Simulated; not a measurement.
# CH3Te+: an energy map over bond length C1–H4 and angle Te2–C1–H4

How does the energy of CH₃Te, SMILES [CH2+][TeH], charge +1 change over two coordinates at once? A grid of runs gives the map.

Computed with an electronic-structure code. Level: RKS PBE0-D4/def2-TZVP.

**1. Starting geometry**

SMILES `[CH2+][TeH]`, 5 atoms, charge 1, spin multiplicity 1.

Atoms are counted from 1 here; the program's logs count them from 0.

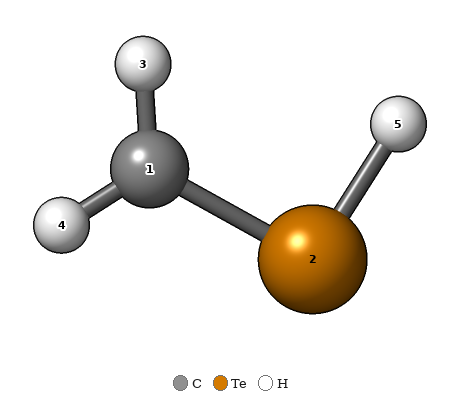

As it starts; carbon grey, tellurium orange, hydrogen white; atoms are numbered from 1 in the order of the file.

As a file:

```
atom    x (Å)    y (Å)    z (Å)
  C1  -0.2674  -0.5916   0.1761
 Te2   1.2854   0.6173   0.0209
  H3  -1.2822  -0.2976  -0.1454
  H4  -0.1144  -1.6012   0.6003
  H5   0.3786   1.8731  -0.6518
```

This geometry comes from a loose relaxation at PBE in a small basis, which is not shown.

**2. Relaxing the molecule**

input.yaml

```yaml
crystal:
  periodic: [false, false, false]
  atoms:
    - { symbol: C, position_ang: [-0.267391, -0.591578, 0.176054] }
    - { symbol: Te, position_ang: [1.285383, 0.617298, 0.02092] }
    - { symbol: H, position_ang: [-1.282221, -0.297588, -0.145447] }
    - { symbol: H, position_ang: [-0.114366, -1.601229, 0.600294] }
    - { symbol: H, position_ang: [0.378595, 1.873097, -0.651821] }
total_charge: 1
basis:
  gaussian: { orbitals: def2-TZVP }
hamiltonian:
  xc: pbe0
  dispersion: d4
output:
  forces: true
relax:
  f_tol: 0.003
  max_steps: 120
```

Started as:

```
$ dft run input.yaml --threads 1 --pin off --max-ram 2560MiB --backend cpu --events-out ev --progress --plain --runs-dir out
```

Log, cut to the lines that bear on the results:

```text
Warning: RAYON_NUM_THREADS=1 ignored (pool sized by the plan → 1); use --threads N
[...]
Functional definition: PBE0
[...]
750 factors; their error is unknown
[...]
mean field -8369.19031013 eV, -307.5620710563 hartree, gradient 2.3e-5 eV, S^2 0.000000; 0 other end points of the search recorded, 0 dependent functions left out
[...]
reference -8369.19033568 eV, -307.5620719951 hartree; 16, 16 occupied and 83, 83 virtual orbitals, 750 factors
relax step   1: F+E_penalty+E_count = -8369.23886092 eV  Δ(F+E_penalty+E_count) = +0.000e0 eV  max|allowed force component| = 9.108e-1 eV/Å  Δτ_max = 0.0000 Å  (28 SCF iters, accepted)
[...]
relax step   5: F+E_penalty+E_count = -8369.27182127 eV  Δ(F+E_penalty+E_count) = +1.844e-6 eV  max|allowed force component| = 4.258e-3 eV/Å  Δτ_max = 0.0018 Å  (33 SCF iters, rejected (line search))
[...]
relax step   6: F+E_penalty+E_count = -8369.27182650 eV  Δ(F+E_penalty+E_count) = -3.393e-6 eV  max|allowed force component| = 8.873e-4 eV/Å  Δτ_max = 0.0008 Å  (33 SCF iters, accepted)
750 factors; their error is unknown
[...]
mean field -8369.22310019 eV, -307.5632760688 hartree, gradient 1.6e-5 eV, S^2 0.000000; 1 other end points of the search recorded, 0 dependent functions left out
[...]
reference -8369.22312559 eV, -307.5632770021 hartree; 16, 16 occupied and 83, 83 virtual orbitals, 750 factors
Total energy: -8369.27185190 eV, -307.5650676611 hartree
Atom 0 at    -0.261267    -0.583977     0.174429 Å, force     0.000887    -0.000864     0.000513 eV/Å
Atom 1 at     1.261352     0.607078     0.019906 Å, force     0.000073     0.000535    -0.000243 eV/Å
Atom 2 at    -1.258831    -0.295131    -0.140910 Å, force    -0.000379     0.000147    -0.000173 eV/Å
Atom 3 at    -0.116180    -1.576933     0.590803 Å, force    -0.000611     0.000261    -0.000182 eV/Å
Atom 4 at     0.374926     1.848963    -0.644228 Å, force     0.000030    -0.000080     0.000084 eV/Å
Dipole moment:    -0.377825    -0.169378    -0.010818 e Å
```

Wall time 12 s (1 thread of Intel Xeon Platinum 8375C at 2.90GHz (Ice Lake), shared host); peak memory 0.18 GiB.

Step by step:

```csv
step,energy from step 1 (eV),largest force component (eV/Å)
1,0.0000,0.9108
2,-0.0296,0.2292
3,-0.0321,0.1071
4,-0.0330,0.0064
5,-0.0330,0.0043
6,-0.0330,0.0009
```

Close pairs (by a distance rule), those that changed most:

| bond | before (Å) | after (Å) | change (Å) |
| --- | --- | --- | --- |
| C1–Te2 | 1.974 | 1.939 | -0.035 |
| Te2–H5 | 1.689 | 1.664 | -0.025 |
| C1–H4 | 1.106 | 1.086 | -0.019 |
| C1–H3 | 1.104 | 1.085 | -0.019 |

**3. Plan of the scan**

The axes are (1) bond length C1–H4: 15 values from 0.913 to 1.412 Å; (2) angle Te2–C1–H4: 15 values from 74.1 to 164.1 °.

Nothing else is relaxed (all other coordinates rigid). Energies count from the relaxed molecule at the same level. Points are written as (first, second).

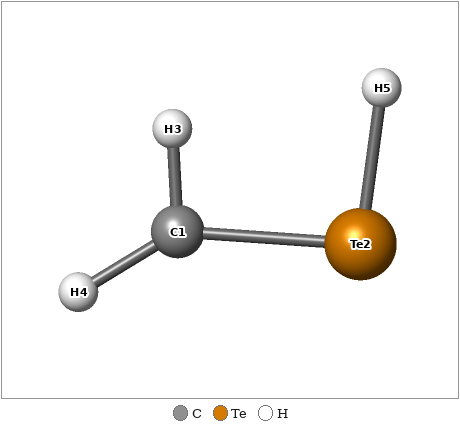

The geometry at (1.234 Å, 144.9°).

Of the runs on the grid, 3 are shown in the steps below; the others differ only in the two coordinates.

**4. The run at (1.234 Å, 144.9°)**

input.yaml

```yaml
crystal:
  periodic: [false, false, false]
  atoms:
    - { symbol: C, position_ang: [-0.261267, -0.583977, 0.174429] }
    - { symbol: Te, position_ang: [0.612305, 1.08198, -0.297074] }
    - { symbol: H, position_ang: [-1.258831, -0.295131, -0.14091] }
    - { symbol: H, position_ang: [-0.096476, -1.711783, 0.647349] }
    - { symbol: H, position_ang: [-0.783043, 1.794134, -0.858273] }
total_charge: 1
basis:
  gaussian: { orbitals: def2-TZVP }
hamiltonian:
  xc: pbe0
  dispersion: d4
output:
  forces: true
```

Started as:

```
$ dft run input.yaml --threads 1 --pin off --max-ram 2560MiB --backend cpu --events-out ev --progress --plain --runs-dir out
```

Log, cut to the lines that bear on the results:

```text
Warning: RAYON_NUM_THREADS=1 ignored (pool sized by the plan → 1); use --threads N
[...]
Functional definition: PBE0
[...]
750 factors; their error is unknown
[...]
mean field -8368.42962416 eV, -307.5341163626 hartree, gradient 2.6e-5 eV, S^2 0.000000; 0 other end points of the search recorded, 0 dependent functions left out
[...]
reference -8368.42964959 eV, -307.5341172971 hartree; 16, 16 occupied and 83, 83 virtual orbitals, 750 factors
Total energy: -8368.47845781 eV, -307.5359109660 hartree
Atom 0 at    -0.261267    -0.583977     0.174429 Å, force    -0.706647    -2.078052     0.666000 eV/Å
Atom 1 at     0.612305     1.081980    -0.297074 Å, force     1.386526     0.012947     0.276800 eV/Å
Atom 2 at    -1.258831    -0.295131    -0.140910 Å, force    -0.623613    -1.225581     0.350690 eV/Å
Atom 3 at    -0.096476    -1.711783     0.647349 Å, force     0.038004     3.416729    -1.323478 eV/Å
Atom 4 at    -0.783043     1.794134    -0.858273 Å, force    -0.094270    -0.126043     0.029989 eV/Å
Dipole moment:    -0.320528    -0.341115     0.067742 e Å
```

Wall time 1.7 s (1 thread of Intel Xeon Platinum 8375C at 2.90GHz (Ice Lake), shared host); peak memory 0.17 GiB.

Energy on the map's scale: 77 kJ/mol.

**5. Grid point (1.377 Å, 125.6°)**

input.yaml

```yaml
crystal:
  periodic: [false, false, false]
  atoms:
    - { symbol: C, position_ang: [-0.261267, -0.583977, 0.174429] }
    - { symbol: Te, position_ang: [1.12289, 0.75303, -0.065109] }
    - { symbol: H, position_ang: [-1.258831, -0.295131, -0.14091] }
    - { symbol: H, position_ang: [-0.07738, -1.842477, 0.702153] }
    - { symbol: H, position_ang: [0.087608, 1.881892, -0.715467] }
total_charge: 1
basis:
  gaussian: { orbitals: def2-TZVP }
hamiltonian:
  xc: pbe0
  dispersion: d4
output:
  forces: true
```

Started as:

```
$ dft run input.yaml --threads 1 --pin off --max-ram 2560MiB --backend cpu --events-out ev --progress --plain --runs-dir out
```

Log, cut to the lines that bear on the results:

```text
Warning: RAYON_NUM_THREADS=1 ignored (pool sized by the plan → 1); use --threads N
[...]
Functional definition: PBE0
[...]
750 factors; their error is unknown
[...]
mean field -8368.27455165 eV, -307.5284175528 hartree, gradient 2.7e-5 eV, S^2 0.000000; 0 other end points of the search recorded, 0 dependent functions left out
[...]
reference -8368.27457776 eV, -307.5284185126 hartree; 16, 16 occupied and 83, 83 virtual orbitals, 750 factors
Total energy: -8368.32397752 eV, -307.5302339201 hartree
Atom 0 at    -0.261267    -0.583977     0.174429 Å, force     0.425644    -3.876428     1.596883 eV/Å
Atom 1 at     1.122890     0.753030    -0.065109 Å, force     0.367348    -0.171242     0.141358 eV/Å
Atom 2 at    -1.258831    -0.295131    -0.140910 Å, force    -0.201524    -0.372731     0.104216 eV/Å
Atom 3 at    -0.077380    -1.842477     0.702153 Å, force    -0.528565     4.448441    -1.840638 eV/Å
Atom 4 at     0.087608     1.881892    -0.715467 Å, force    -0.062903    -0.028040    -0.001819 eV/Å
Dipole moment:    -0.376952    -0.267596     0.027627 e Å
```

It took 1.7 s on 1 thread of Intel Xeon Platinum 8375C at 2.90GHz (Ice Lake), shared host; peak memory 0.16 GiB.

That is 91 kJ/mol from the zero.

**6. Point (1.091 Å, 119.1°)**

input.yaml

```yaml
crystal:
  periodic: [false, false, false]
  atoms:
    - { symbol: C, position_ang: [-0.261267, -0.583977, 0.174429] }
    - { symbol: Te, position_ang: [1.262228, 0.606032, 0.020491] }
    - { symbol: H, position_ang: [-1.258831, -0.295131, -0.14091] }
    - { symbol: H, position_ang: [-0.115573, -1.581089, 0.592546] }
    - { symbol: H, position_ang: [0.376854, 1.848633, -0.643707] }
total_charge: 1
basis:
  gaussian: { orbitals: def2-TZVP }
hamiltonian:
  xc: pbe0
  dispersion: d4
output:
  forces: true
```

Started as:

```
$ dft run input.yaml --threads 1 --pin off --max-ram 2560MiB --backend cpu --events-out ev --progress --plain --runs-dir out
```

Log, cut to the lines that bear on the results:

```text
Warning: RAYON_NUM_THREADS=1 ignored (pool sized by the plan → 1); use --threads N
[...]
Functional definition: PBE0
[...]
750 factors; their error is unknown
[...]
mean field -8369.22274270 eV, -307.5632629314 hartree, gradient 2.3e-5 eV, S^2 0.000000; 0 other end points of the search recorded, 0 dependent functions left out
[...]
reference -8369.22276811 eV, -307.5632638651 hartree; 16, 16 occupied and 83, 83 virtual orbitals, 750 factors
Total energy: -8369.27148868 eV, -307.5650543129 hartree
Atom 0 at    -0.261267    -0.583977     0.174429 Å, force     0.025998    -0.144404     0.061545 eV/Å
Atom 1 at     1.262228     0.606032     0.020491 Å, force    -0.000625     0.000855    -0.000509 eV/Å
Atom 2 at    -1.258831    -0.295131    -0.140910 Å, force    -0.001169    -0.000912     0.000079 eV/Å
Atom 3 at    -0.115573    -1.581089     0.592546 Å, force    -0.024338     0.143947    -0.060989 eV/Å
Atom 4 at     0.376854     1.848633    -0.643707 Å, force     0.000135     0.000513    -0.000126 eV/Å
Dipole moment:    -0.378021    -0.170004    -0.010614 e Å
```

It took 1.7 s on 1 thread of Intel Xeon Platinum 8375C at 2.90GHz (Ice Lake), shared host; peak memory 0.17 GiB.

Energy on the map's scale: 0.04 kJ/mol.

**7. Energy over the grid**

225 points were computed. Energies in kJ/mol, from the relaxed molecule at the same level:

```tsv
angle Te2–C1–H4 (°) ↓, bond length C1–H4 (Å) →	0.913	0.948	0.984	1.020	1.055	1.091	1.127	1.163	1.198	1.234	1.270	1.305	1.341	1.377	1.412
164.1	217	188	168	155	149	147	150	157	166	178	191	206	222	239	256
157.7	176	147	127	114	108	106	109	116	125	137	150	165	181	198	215
151.3	143	114	93	81	74	73	76	83	92	103	117	131	147	164	181
144.9	117	88	67	54	48	46	49	56	65	77	90	104	120	137	154
138.4	96	67	46	34	27	26	29	35	44	56	69	83	99	116	133
132.0	83	53	32	19	13	11	14	21	30	41	54	69	84	101	118
125.6	75	45	24	11	5	3	6	12	21	32	45	59	75	91	108
119.1	72	43	22	9	2	0	3	9	17	28	41	55	71	87	104
112.7	76	46	25	12	5	3	5	11	20	30	43	57	72	88	105
106.3	86	56	34	21	14	12	14	19	27	38	51	64	79	95	111
99.9	101	71	50	36	29	26	28	33	41	51	63	77	91	107	122
93.4	124	94	72	58	50	48	49	54	61	71	83	95	110	124	139
87.0	153	123	101	87	79	76	77	81	88	97	108	120	134	148	162
80.6	190	160	138	123	115	111	112	116	122	130	141	152	165	178	192
74.1	237	206	184	169	160	156	156	159	165	173	182	193	204	217	229
```

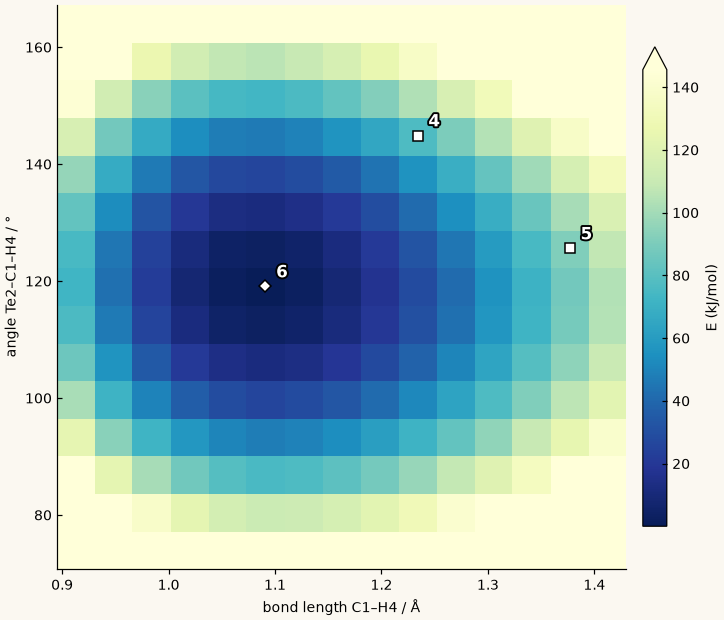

The map; numbers mark the steps of this session that print a point's run. Drawn: one coloured cell a grid point, one colour for all values above the top of the scale.

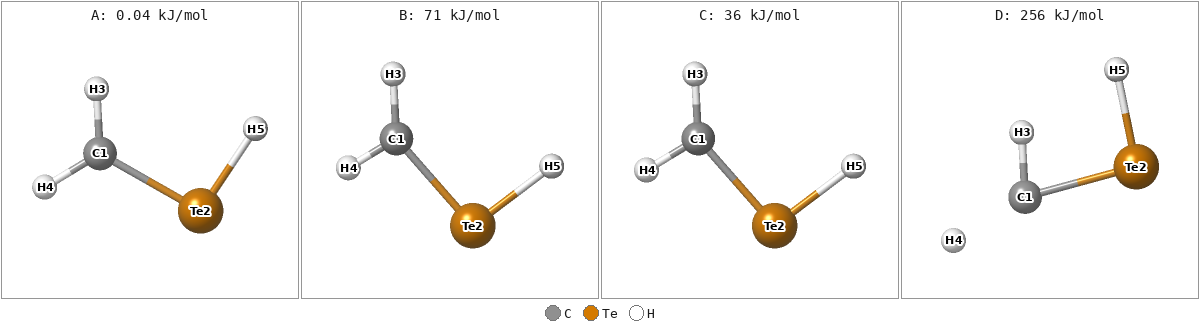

Structures on the grid, at one scale: A at (1.091 Å, 119.1°); B at (0.948 Å, 99.9°); C at (1.020 Å, 99.9°); D at (1.412 Å, 164.1°).

On the same grid, largest force on an atom (eV/Å):

```csv
"angle Te2–C1–H4 (°) ↓, bond length C1–H4 (Å) →",0.913,0.948,0.984,1.020,1.055,1.091,1.127,1.163,1.198,1.234,1.270,1.305,1.341,1.377,1.412
164.1,12.4,9.5,7.0,5.0,3.5,3.1,3.2,3.2,3.2,3.7,4.2,4.5,4.8,5.0,5.1
157.7,12.3,9.4,6.9,4.9,3.4,2.4,2.4,2.5,3.1,3.7,4.2,4.5,4.8,5.0,5.1
151.3,12.1,9.2,6.7,4.7,3.2,2.0,1.9,2.4,3.1,3.7,4.1,4.5,4.8,5.0,5.1
144.9,11.8,8.9,6.4,4.4,2.9,1.7,1.5,2.4,3.1,3.7,4.1,4.5,4.7,4.9,5.1
138.4,11.5,8.5,6.1,4.1,2.5,1.3,1.5,2.4,3.1,3.6,4.1,4.4,4.7,4.9,5.0
132.0,11.1,8.1,5.7,3.7,2.1,0.9,1.4,2.3,3.0,3.6,4.1,4.4,4.7,4.9,5.0
125.6,10.6,7.7,5.3,3.2,1.6,0.4,1.3,2.2,3.0,3.5,4.0,4.4,4.6,4.8,5.0
119.1,10.3,7.3,4.9,2.8,1.2,0.2,1.3,2.2,2.9,3.5,4.0,4.3,4.6,4.8,4.9
112.7,10.3,7.4,4.9,2.9,1.3,0.7,1.7,2.6,3.2,3.8,4.2,4.5,4.8,5.0,5.0
106.3,10.3,7.4,5.0,3.0,1.5,1.2,2.2,3.0,3.7,4.2,4.6,4.9,5.2,5.3,5.4
99.9,10.4,7.6,5.1,3.2,1.7,1.6,2.6,3.4,4.1,4.6,5.0,5.3,5.6,5.7,5.8
93.4,10.6,7.7,5.3,3.5,2.1,2.1,3.0,3.8,4.5,5.0,5.4,5.7,5.9,6.0,6.1
87.0,10.7,7.9,5.6,3.9,2.6,2.4,3.4,4.2,4.8,5.3,5.6,5.9,6.1,6.3,6.3
80.6,10.9,8.2,6.0,4.4,3.3,2.8,3.6,4.4,5.0,5.4,5.8,6.1,6.2,6.4,6.4
74.1,11.2,8.6,6.6,5.1,4.1,3.6,3.7,4.4,5.0,5.4,5.8,6.0,6.2,6.3,6.3
```

**8. Outcome**

```
                       quantity                                                                           value
                   lowest point                                                  (1.091 Å, 119.1°), 0.04 kJ/mol
         highest computed point                                  (1.412 Å, 164.1°), 256 kJ/mol above the lowest
largest force on an atom (eV/Å)  0.2 at (1.091 Å, 119.1°) to 12.4 at (0.913 Å, 164.1°); 0.2 at the lowest point
        time for the whole task                                                6.7 min on 1 thread, shared host
```

In words: The lowest computed point is at (1.091 Å, 119.1°), 0.04 kJ/mol from the relaxed molecule at the same level. The grid is coarse, so the lowest point of the scanned range may lie between grid points; coordinates that were held can hide deeper minima. The grid shows no other well, apart from its symmetry copies. The highest computed point, (1.412 Å, 164.1°), lies 256 kJ/mol above the lowest. Round the minimum the two coordinates are nearly uncoupled.
